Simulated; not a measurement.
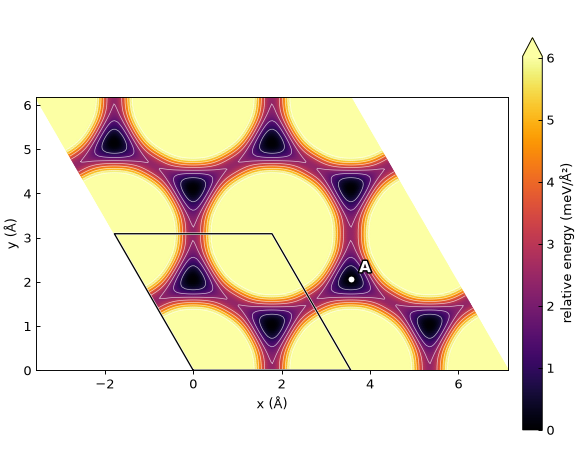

A bilayer of two PtSe₂ sheets of the 1H type (6 atoms in the cell). The upper layer of a bilayer is slid over the lower one; relaxed at each slide: the heights of all atoms; the origin of the map has Se6 above Se2. Places are given modulo a cell vector. The map is drawn in real space over the plane of the slide. The grid has 6 × 6 points; 7 points were computed and 29 follow by symmetry. All energies are given in meV/Å² relative to the lowest grid point. Method: DFT PBE+D3(BJ), scalar-relativistic, plane waves, PAW. Settings: cutoff 420 eV, k-mesh 9×9×1, gaussian smearing 0.1 eV, no spin polarisation.

In the figure: a smooth colour map with a few white contour lines, the outline of one cell of the 2 × 2 shown, one colour for all values above the top of the scale, the point A. Between grid points the surface is interpolated.

**What is the easiest way out of the well at A, and how high is the barrier?**

The easiest path leads from the well at (2/6, 4/6) of the cell vectors to a well of about the same depth at (4/6, 2/6) of the cell vectors. Its highest point lies about 2.4 meV/Å² above the bottom of the first well on the interpolated surface, at (0/6, 3/6) of the cell vectors. This is the barrier on the constrained surface; relaxing the other coordinates would change it.

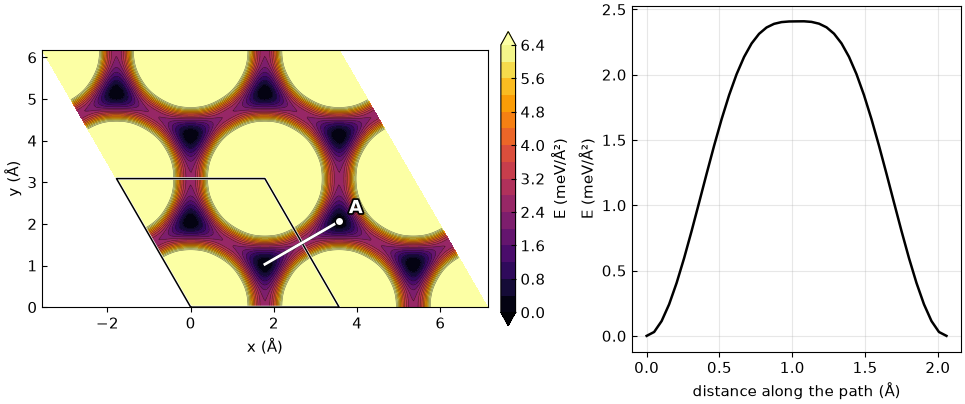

The picture shows filled contours, a line along the lowest path, the outline of one cell of the 2 × 2 shown, one colour for all values above the top of the scale, the energy along the path at the right. Between grid points the surface is interpolated.

PAW datasets: the set soft_1.

A run of the calculation behind this (6 atoms in its input) took 25 min (wall time) on one thread of Arm Neoverse V2. Launch command: `dft run input.yaml --threads 1 --pin off --max-ram 3072MiB --backend cpu --events-out ev --progress --plain --runs-dir out`. The host was shared, so the time is rough. The program was a development build.
